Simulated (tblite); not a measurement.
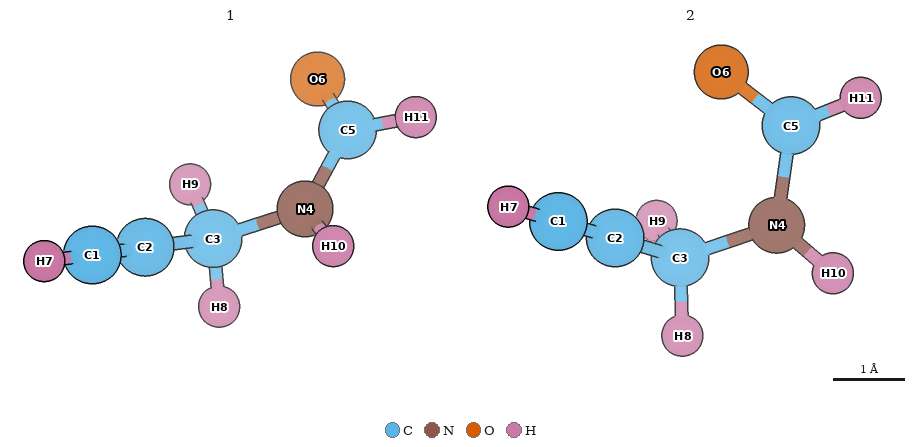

Two geometries of C$_{4}$H$_{5}$NO, drawn at one scale. One is the start of a relaxation, the other its converged end. The picture is a ball-and-stick view, seen at a tilt.

All numbers below come from GFN2-xTB geometry optimisation, gas phase in tblite. 

Which one is relaxed?

Structure 1 is the relaxed one. O6 moves most after the best rigid fit: 1.48 Å. By element the largest moves are O 1.48 Å, H 1.22 Å, C 0.50 Å, N 0.39 Å. Among the contacts that change: N4–C5 1.442 → 1.345 Å, C5–O6 1.244 → 1.205 Å, N4–H10 1.045 → 1.007 Å, C1–H7 1.074 → 1.049 Å. Bond angles that change, for instance: N4–C5–H11 121.1° → 111.8°, N4–C5–O6 118.5° → 125.3°, C3–N4–C5 118.0° → 121.9°. Groups turn about C3–N4 by about 65°. After 93 geometry steps the energy has fallen by 52.8 kJ/mol.
